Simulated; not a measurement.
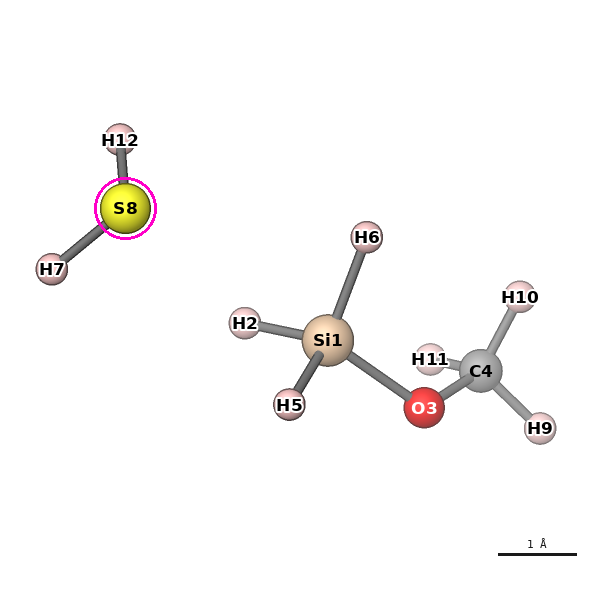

Orthographic view. Atoms fade into the background with distance from the viewer. Computed geometry: PBE0-D4/def2-TZVP optimisation.

**Which atoms are bonded to the circled atom?**

The circled atom is S8; it is bonded to H7, H12.

**Of O3 and C4, which is nearer the viewer?**

O3; the bond to C4 points away from the viewer, so it looks shorter than its 1.41 Å.

**Which atom is farthest from the viewer?**

H11, 2.2 Å behind the mean position.

Timing: the PBE0-D4/def2-TZVP run behind this (12 atoms in its input) took 56 s of wall time on 4 threads (processor not recorded). The program was a development build.
